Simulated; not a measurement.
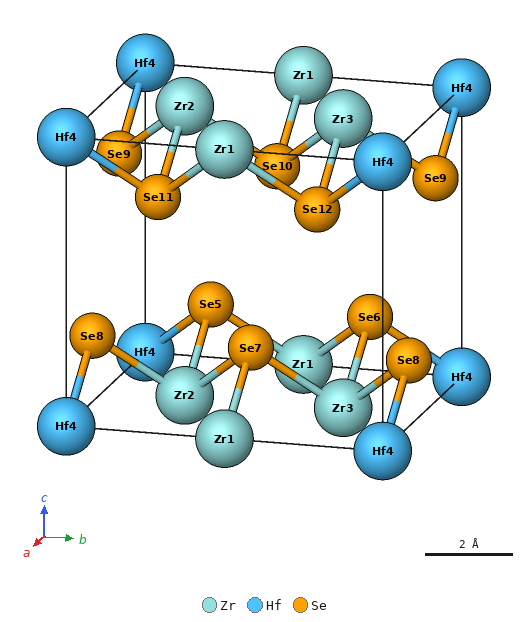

*The structure (ball-and-stick view of the cell of the calculation, seen slightly off an axis; atoms are numbered from 1 in the order of the input). An atom can appear more than once, as a periodic image.*

# Single-point calculation, with input and output: HfZr3Se8

System: HfZr3Se8 (P2/m, 12 atoms in the cell).
Method: DFT, PBE, plane waves, PAW, Ueff = 5 eV on Hf d, no spin polarisation.

The structure was made by a generator, so it may or may not be a known phase. Figures and captions count atoms from 1; the log counts them from 0 in places.

Input
```yaml
crystal:
  lattice:
    - [6.5668512, 0.0, 0.0]
    - [0.0, 7.5840081, 0.0]
    - [-0.0014143, 0.0, 6.9177989]
  atoms:
    - { symbol: Zr, position: [0.0, 0.5, 0.0] }
    - { symbol: Zr, position: [0.5, 0.249856, 0.0] }
    - { symbol: Zr, position: [0.5, 0.750144, 0.0] }
    - { symbol: Hf, position: [0.0, 0.0, 0.0] }
    - { symbol: Se, position: [0.165618, 0.248372, 0.228474] }
    - { symbol: Se, position: [0.165618, 0.751628, 0.228474] }
    - { symbol: Se, position: [0.666396, 0.5, 0.229096] }
    - { symbol: Se, position: [0.669164, 0.0, 0.228435] }
    - { symbol: Se, position: [0.330836, 0.0, 0.771565] }
    - { symbol: Se, position: [0.333604, 0.5, 0.770904] }
    - { symbol: Se, position: [0.834382, 0.248372, 0.771526] }
    - { symbol: Se, position: [0.834382, 0.751628, 0.771526] }
basis:
  ecutwfc: 420
  precision: f64
kpoints:
  mp_grid: { grid: [6, 6, 6] }
hamiltonian:
  xc: pbe
  hubbard: { sites: [{ species: Hf, l: d, u_eff: 5.0 }], double_counting: amf }
scf:
  occupations: { method: gaussian, width: 0.02 }
  eigensolver: { kind: davidson }
output:
  forces: true
  eigenvalues: true
  stress: true
```

Run as:
```bash
dft run input.yaml --threads 4 --pin off --max-ram 8192MiB --backend cpu --events-out ev --progress --plain --runs-dir out
```

Output
```
Zr: projections on atomic orbitals take those of the free atom [Ar 3d10] 4s2 4p6 4d2 5s2, of charge +0.00 (hamiltonian.pseudopotentials.projection_atoms); the dataset's partial waves leave at most 4.4e-6 of an orbital's norm unspanned inside its sphere
Hf: projections on atomic orbitals take those of the free atom [Kr 4d10] 4f14 5s2 5p6 5d2 6s2, of charge +0.00 (hamiltonian.pseudopotentials.projection_atoms); the dataset's partial waves leave at most 4.9e-5 of an orbital's norm unspanned inside its sphere
Se: projections on atomic orbitals take those of the free atom [Ar] 3d10 4s2 4p4, of charge +0.00 (hamiltonian.pseudopotentials.projection_atoms); the dataset's partial waves leave at most 2.3e-6 of an orbital's norm unspanned inside its sphere
Engine: dft, x86_64-unknown-linux-gnu
Pseudopotentials: kind: paw
Pseudopotential: Zr, paw, valence charge 12, recommended cutoff 420 eV (normal), Zr.paw
Pseudopotential: Hf, paw, valence charge 26, recommended cutoff 420 eV (normal), Hf.paw
Pseudopotential: Se, paw, valence charge 16, recommended cutoff 420 eV (normal), Se.paw
Functional definition: PBE
  parameter kappa = 0.804
  parameter beta = 0.06672455060314922
  exchange = pbe_x(kappa = kappa, mu = beta*pi^2/3)
  correlation = pbe_c(beta = beta)
davidson cushion auto → off  (block headroom 19 ≥ Hubbard manifold empty extent 4; pin scf.eigensolver.cushion to override)
Crystal: 12 atoms, lattice volume = 344.528 Å³
Basis set: ecut = 420 eV, 6735 PW (Γ), exchange–correlation on 90×108×96 points (8 copies of the dense FFT grid, shifted against one another)
Bands: 114, of which v1, the nominal top of the filled ones, is band 95 counted from 1 (94 counted from 0)
Symmetry: 4 space group operations
Space group: P2/m (ITA 10), of the structure as read, at distance tolerance 7.0e-5 Å
k-points: 80 of 216
Non-local potential: Zr, projectors of the file, l = 0: 3, l = 1: 2, l = 2: 2, l = 3: 2
Non-local potential: Hf, projectors of the file, l = 0: 3, l = 1: 2, l = 2: 2, l = 3: 3
Non-local potential: Se, projectors of the file, l = 0: 2, l = 1: 2, l = 2: 3, l = 3: 1
PAW form: soft (Blöchl's): semilocal exchange-correlation on the pseudo side does not see the compensation charge
PAW one-centre angular grid: Zr, 590 points (default); XC on 64 Gauss nodes
PAW one-centre angular grid: Hf, 590 points (default); XC on 64 Gauss nodes
PAW one-centre angular grid: Se, 590 points (default); XC on 64 Gauss nodes
Initial density: superposition of atomic densities (chi_scale 0.1, normalization cell, long waves of neutral atoms under a Hubbard term (reshape's long-wave potential 0.19 eV rms, cloud 2.95 Å wide))
Initial wavefunctions: pseudopotential atomic-orbital guess
Functional: x = pbe(κ = 0.804, μ = 0.2195149727645171), c = pbe(β = 0.06672455060314922)
iter 1 solved again at ethr=8.98e-2 eV; its pass at ethr=1.00e-1 eV (dr2=1.71e2 eV) is discarded
SCF iter   1: F=—  HF=-72060.647669 eV  |F-HF|=—  |Δ(HF+E_count)|=         —  Δρ=1.13e-1  dr2=1.72e2  ethr=8.98e-2  ⟨swp⟩=2.0  Hψ=40884  notcnv=0
preconditioner: auto → LDOS  [metal: Δε(μ)=0.005 eV  Ē_g=6.810 eV  σ=0.020 eV  W_gap=0.15  n_scr=84 (ndim 8)  ℏωp=16.0 eV  f_vac=0.158  D(μ)=11.18/eV (n_scr^D=80)  β→1.0]
iter 2 solved again at ethr=3.32e-3 eV; its pass at ethr=8.98e-2 eV (dr2=6.31e0 eV) is discarded
SCF iter   2: F=—  HF=-72047.679915 eV  |F-HF|=—  |Δ(HF+E_count)|=    1.30e1  Δρ=4.06e-2  dr2=6.35e0  ethr=3.32e-3  ⟨swp⟩=4.6  Hψ=39597  notcnv=0  defer=15
preconditioner: auto → Resta (q_TF=auto, 2.471 Å⁻¹)  ε∞=4.8  [insulator: Δε(μ)=0.595 eV  Ē_g=9.097 eV  σ=0.020 eV  W_gap=1.00  n_scr=84 (ndim 8)  ℏωp=17.7 eV  f_vac=0.182  D(μ)=0.00/eV (n_scr^D=0)  ε∞_Penn≈4.8  β→0.5]
SCF iter   3: F=—  HF=-72042.132064 eV  |F-HF|=—  |Δ(HF+E_count)|=    5.55e0  Δρ=2.25e-2  dr2=1.74e0  ethr=3.32e-3  ⟨swp⟩=6.3  Hψ=25658  notcnv=0  defer=61
SCF iter   4: F=—  HF=-72041.958793 eV  |F-HF|=—  |Δ(HF+E_count)|=   1.73e-1  Δρ=1.38e-2  dr2=1.08e0  ethr=9.18e-4  ⟨swp⟩=4.6  Hψ=21689  notcnv=0  defer=40
SCF iter   5: F=—  HF=-72042.020483 eV  |F-HF|=—  |Δ(HF+E_count)|=   6.17e-2  Δρ=7.02e-3  dr2=2.73e-1  ethr=5.71e-4  ⟨swp⟩=6.3  Hψ=21749  notcnv=0  defer=19
SCF iter   6: F=—  HF=-72041.982601 eV  |F-HF|=—  |Δ(HF+E_count)|=   3.79e-2  Δρ=2.93e-3  dr2=3.95e-2  ethr=1.44e-4  ⟨swp⟩=5.4  Hψ=22961  notcnv=0  defer=17
SCF iter   7: F=—  HF=-72041.989300 eV  |F-HF|=—  |Δ(HF+E_count)|=   6.70e-3  Δρ=1.32e-3  dr2=1.82e-2  ethr=2.08e-5  ⟨swp⟩=6.7  Hψ=24955  notcnv=0  defer=15
SCF iter   8: F=—  HF=-72041.986669 eV  |F-HF|=—  |Δ(HF+E_count)|=   2.63e-3  Δρ=4.58e-4  dr2=2.77e-3  ethr=9.57e-6  ⟨swp⟩=6.5  Hψ=19029  notcnv=0  defer=20
SCF iter   9: F=—  HF=-72041.986442 eV  |F-HF|=—  |Δ(HF+E_count)|=   2.27e-4  Δρ=1.89e-4  dr2=3.42e-4  ethr=1.46e-6  ⟨swp⟩=6.1  Hψ=18772  notcnv=0  defer=33
SCF iter  10: F=—  HF=-72041.986484 eV  |F-HF|=—  |Δ(HF+E_count)|=   4.16e-5  Δρ=6.45e-5  dr2=3.75e-5  ethr=1.80e-7  ⟨swp⟩=4.1  Hψ=22161  notcnv=0  defer=4
SCF iter  11: F=—  HF=-72041.986464 eV  |F-HF|=—  |Δ(HF+E_count)|=   1.97e-5  Δρ=2.06e-5  dr2=2.31e-6  ethr=1.98e-8  ⟨swp⟩=3.3  Hψ=21851  notcnv=0  defer=1
SCF iter  12: F=—  HF=-72041.986467 eV  |F-HF|=—  |Δ(HF+E_count)|=   2.87e-6  Δρ=1.10e-5  dr2=1.26e-6  ethr=1.21e-9  ⟨swp⟩=4.0  Hψ=23966  notcnv=0
SCF iter  13: F=—  HF=-72041.986468 eV  |F-HF|=—  |Δ(HF+E_count)|=   3.90e-7  Δρ=3.71e-6  dr2=1.25e-7  ethr=6.61e-10  ⟨swp⟩=3.5  Hψ=20272  notcnv=0
SCF iter  14: F=-72041.986468 eV  HF=-72041.986468 eV  |F-HF|=6.93e-9  |Δ(HF+E_count)|=   6.85e-8  Δρ=1.43e-6  dr2=1.09e-8  ethr=6.59e-11  ⟨swp⟩=3.6  Hψ=19828  notcnv=0
SCF 1 converged in 14 iterations: F = -72041.986468 eV  dr2 = 1.09e-8
  Residual-converged pass: ⟨swp⟩=3.0  Hψ=18894  notcnv=0  max |occ|·‖R‖ = 6.6e-6 eV (tolerance 6.7e-6 eV)  dr2=1.12e-8  dr2_onsite=2.66e-9  max |Δocc| = 6.7e-71
  greatest PAW one-centre occupation: 1.000 electrons in one spin orbital (limit 2), on the Se atom at site 9 (counted from 0), in its partial waves of l = 2
```

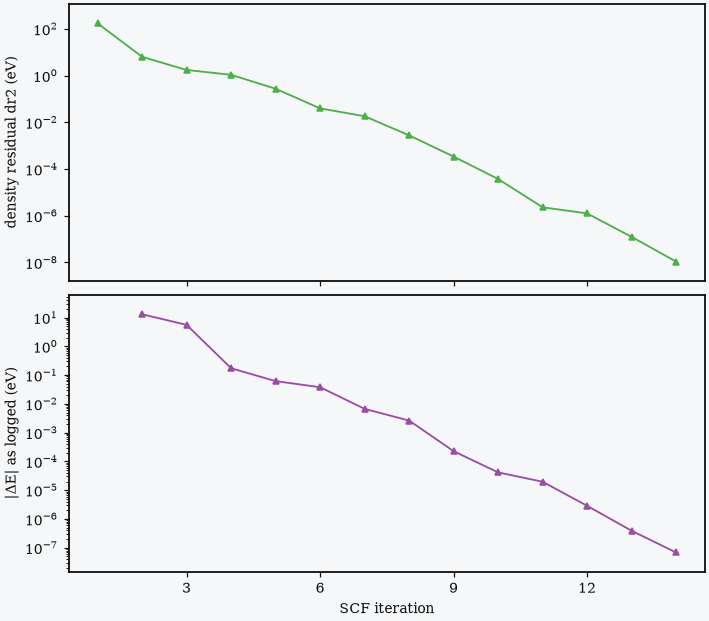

*Convergence of the self-consistent field: density residual dr2 and size of the energy change against the SCF iteration.*

The residual falls at every step.

```
SCF converged after 14 iterations
Free energy (F): -72041.986468 eV
Harris-Foulkes:  -72041.986468 eV  (|F-HF|=6.93e-9)
Internal energy: -72041.986468 eV  (E = F + TS)
E sigma→0 (E₀):  -72041.986468 eV
Fermi energy:    7.795304 eV
--- Per-component energies (eV) ---
  E_band       = -3899.432334
  E_kinetic    = 2365.008442
  E_local      = -34044.511862  (includes V_loc(G=0)·N_el)
  E_nonlocal   = -5778.817519
  E_hartree    = 16120.843159
  E_xc         = -1620.207792
  E_vxc        = -1625.903525  (∫ρ·V_xc dr)
  E_hubbard    = -0.304563  (on-site DFT+U / exact-exchange correction)
  E_vhub       = -0.609122  (the Hubbard potential's part of the band-sum identity)
  E_paw        = -31074.253482  (= ΣΔE_a)
  E_vpaw       = 2943.716945  (= ΣTr[D̂ρ^β])
  E_aug_tail   = -0.004678  (compensation charges beyond the density's cutoff)
  E_ewald      = -18009.738172
  E_smearing   = -0.000000  (= −TS)
  E_closure    = 0.000000  (closes the sum)
  Σ components = -72041.986468   (vs F -72041.986468, Δ=0.00e0)
DFT+U double counting: amf (around mean field; hamiltonian.hubbard.double_counting)
--- Forces (eV/Å), atoms counted from 1 ---
  atom   1  Zr     0.00000000     0.00000000     0.00000000
  atom   2  Zr     0.00000000     0.01572008     0.00000000
  atom   3  Zr     0.00000000    -0.01572008     0.00000000
  atom   4  Hf     0.00000000     0.00000000     0.00000000
  atom   5  Se     0.01270016     0.01790127     0.00321933
  atom   6  Se     0.01270016    -0.01790127     0.00321933
  atom   7  Se    -0.00196230     0.00000000     0.00034108
  atom   8  Se    -0.01970702     0.00000000     0.00251723
  atom   9  Se     0.01970702     0.00000000    -0.00251723
  atom  10  Se     0.00196230     0.00000000    -0.00034108
  atom  11  Se    -0.01270016     0.01790127    -0.00321933
  atom  12  Se    -0.01270016    -0.01790127    -0.00321933
  max |Σ_I F_I| component: 3.47e-18 eV/Å
--- Stress (GPa, compression-positive) ---
        0.207968       0.000000       0.005764
        0.000000       0.205928       0.000000
        0.005765       0.000000       0.030643
  P = ⅓ Tr σ = 0.1482 GPa (1.482 kbar)
--- Band table (eV; the first three rows and the last of 80) ---
  k-point 0: bands = ["-54.9080", "-41.9325", "-41.9224", "-41.9189", "-39.2707", "-39.2705", "-39.2705", "-39.2700", "-39.2690", "-39.2685", "-39.2669", "-39.2660", "-39.2652", "-39.2644", "-39.2609", "-39.2608", "-39.2605", "-39.2605", "-39.2604", "-39.2604", "-39.2604", "-39.2602", "-39.2600", "-39.2600", "-39.2595", "-39.2595", "-39.2595", "-39.2595", "-39.2588", "-39.2587", "-39.2586", "-39.2583", "-39.2543", "-39.2542", "-39.2540", "-39.2535", "-39.2529", "-39.2524", "-39.2479", "-39.2479", "-39.2478", "-39.2478", "-39.2473", "-39.2471", "-23.5526", "-23.5525", "-23.5461", "-20.0101", "-20.0008", "-19.9542", "-19.9520", "-19.9352", "-19.9234", "-19.9155", "-19.8835", "-19.8731", "-5.4977", "-4.9044", "-4.9018", "-4.8911", "-4.8859", "-4.8630", "-4.8602", "-4.8597", "-4.6378", "-4.4889", "-4.4824", "-4.4463", "-4.4159", "-4.3997", "-4.2564", "2.9360", "3.2337", "3.6528", "3.7663", "4.1710", "4.2686", "4.4571", "4.7126", "4.8606", "4.9333", "4.9709", "5.0291", "5.0519", "5.1175", "5.1462", "5.2315", "5.2398", "5.7639", "6.0477", "6.1234", "6.4108", "7.0130", "7.5499", "7.5505", "8.1616", "8.7749", "8.7919", "9.1085", "9.1808", "9.5897", "9.7806", "9.9550", "10.2931", "10.6059", "10.7189", "10.8234", "11.2364", "11.4458", "11.9216", "11.9905", "12.0022", "12.4263", "12.4909"]
  k-point 1: bands = ["-54.9080", "-41.9325", "-41.9224", "-41.9189", "-39.2707", "-39.2705", "-39.2705", "-39.2700", "-39.2690", "-39.2685", "-39.2669", "-39.2660", "-39.2652", "-39.2644", "-39.2609", "-39.2608", "-39.2605", "-39.2605", "-39.2604", "-39.2604", "-39.2604", "-39.2602", "-39.2600", "-39.2600", "-39.2595", "-39.2595", "-39.2595", "-39.2595", "-39.2588", "-39.2587", "-39.2586", "-39.2583", "-39.2543", "-39.2542", "-39.2540", "-39.2535", "-39.2529", "-39.2524", "-39.2479", "-39.2479", "-39.2478", "-39.2478", "-39.2473", "-39.2471", "-23.5526", "-23.5525", "-23.5461", "-20.0101", "-20.0007", "-19.9542", "-19.9520", "-19.9352", "-19.9235", "-19.9155", "-19.8835", "-19.8731", "-5.4808", "-4.9066", "-4.9010", "-4.8910", "-4.8859", "-4.8630", "-4.8602", "-4.8597", "-4.6447", "-4.4997", "-4.4793", "-4.4669", "-4.4064", "-4.4056", "-4.2486", "2.9422", "3.3168", "3.6540", "3.7574", "4.1187", "4.2136", "4.3840", "4.7488", "4.8884", "4.9319", "4.9789", "5.0350", "5.1099", "5.1155", "5.1723", "5.2522", "5.2597", "5.8936", "6.0395", "6.1097", "6.4335", "6.7139", "7.5389", "7.5396", "8.1377", "8.7703", "8.7908", "9.1814", "9.1975", "9.5815", "9.7275", "9.8973", "10.2968", "10.5710", "10.7427", "10.8355", "11.3105", "11.4960", "12.0203", "12.0320", "12.2039", "12.3773", "12.5068"]
  k-point 2: bands = ["-54.9080", "-41.9324", "-41.9224", "-41.9189", "-39.2707", "-39.2705", "-39.2705", "-39.2700", "-39.2690", "-39.2685", "-39.2669", "-39.2660", "-39.2652", "-39.2644", "-39.2609", "-39.2608", "-39.2605", "-39.2605", "-39.2604", "-39.2604", "-39.2604", "-39.2602", "-39.2600", "-39.2600", "-39.2595", "-39.2595", "-39.2595", "-39.2595", "-39.2588", "-39.2587", "-39.2586", "-39.2583", "-39.2543", "-39.2542", "-39.2540", "-39.2535", "-39.2529", "-39.2524", "-39.2479", "-39.2479", "-39.2478", "-39.2478", "-39.2473", "-39.2471", "-23.5526", "-23.5525", "-23.5461", "-20.0101", "-20.0007", "-19.9542", "-19.9520", "-19.9353", "-19.9235", "-19.9155", "-19.8835", "-19.8731", "-5.4440", "-4.9123", "-4.8994", "-4.8910", "-4.8860", "-4.8630", "-4.8602", "-4.8597", "-4.6580", "-4.5182", "-4.5165", "-4.4624", "-4.4195", "-4.3921", "-4.2338", "2.9404", "3.5000", "3.6907", "3.7403", "4.0327", "4.1249", "4.2707", "4.8053", "4.9302", "4.9346", "4.9894", "5.0442", "5.0971", "5.1917", "5.1998", "5.3071", "5.3469", "6.0196", "6.0814", "6.1449", "6.1659", "6.4782", "7.5172", "7.5180", "8.0776", "8.7610", "8.7877", "9.1863", "9.2929", "9.5252", "9.6709", "9.7772", "10.3020", "10.5261", "10.7767", "10.8458", "11.4507", "11.6254", "12.0808", "12.0971", "12.2742", "12.4963", "12.5995"]
  k-point 79: bands = ["-54.9080", "-41.9313", "-41.9215", "-41.9214", "-39.2705", "-39.2704", "-39.2704", "-39.2704", "-39.2688", "-39.2688", "-39.2667", "-39.2662", "-39.2652", "-39.2643", "-39.2607", "-39.2606", "-39.2605", "-39.2605", "-39.2604", "-39.2604", "-39.2604", "-39.2604", "-39.2600", "-39.2600", "-39.2596", "-39.2595", "-39.2595", "-39.2594", "-39.2587", "-39.2587", "-39.2586", "-39.2583", "-39.2544", "-39.2539", "-39.2536", "-39.2535", "-39.2534", "-39.2525", "-39.2479", "-39.2479", "-39.2478", "-39.2478", "-39.2473", "-39.2471", "-23.5523", "-23.5522", "-23.5460", "-19.9892", "-19.9858", "-19.9405", "-19.9398", "-19.9383", "-19.9286", "-19.9284", "-19.9019", "-19.8981", "-4.9373", "-4.9184", "-4.9106", "-4.8859", "-4.8631", "-4.8602", "-4.8597", "-4.7804", "-4.7073", "-4.6423", "-4.5979", "-4.5617", "-4.5127", "-4.4614", "-4.4520", "3.5741", "3.8537", "3.8586", "3.9220", "4.0735", "4.0771", "4.1029", "4.1095", "4.9307", "4.9519", "5.0048", "5.0247", "5.2248", "5.2633", "5.2718", "5.2879", "5.8566", "5.9021", "5.9180", "5.9288", "6.3991", "6.4738", "6.4753", "6.4788", "8.6919", "8.6931", "8.8452", "9.0492", "9.5517", "9.5643", "9.5855", "10.2836", "10.3727", "10.3847", "10.8136", "10.9153", "11.4650", "11.4834", "11.6133", "11.6664", "11.7907", "11.7923", "11.8613"]
Occupation matrices written to [file]
```

Results in brief

```json
{"quantity": "outcome", "value": "converged"}
{"quantity": "space group (tolerance 0.01 Å)", "value": "P2/m (10)"}
{"quantity": "electrons treated", "value": "190"}
{"quantity": "free energy", "value": "−72041.9865 eV"}
{"quantity": "Fermi energy", "value": "7.795 eV"}
{"quantity": "gap on the k-point mesh", "value": "0.49 eV"}
{"quantity": "pressure", "value": "0.15 GPa"}
{"quantity": "largest force (length of the vector)", "value": "0.022 eV/Å"}
{"quantity": "hardware", "value": "4 threads of Intel Xeon @ 2.90GHz (Ice Lake), 32 GiB of memory available, shared host"}
{"quantity": "wall time", "value": "1.8 min (CPU time 7.2 min)"}
{"quantity": "peak memory", "value": "4.1 GiB"}
```

Notes

Settings chosen away from the usual ones: hamiltonian.hubbard set to {"sites": [{"species": "Hf", "l": "d", "u_eff": 5.0}], "double_counting": "amf"}; scf.eigensolver.kind set to davidson; basis.precision set to f64. Spin–orbit coupling is left out, which matters for Hf.
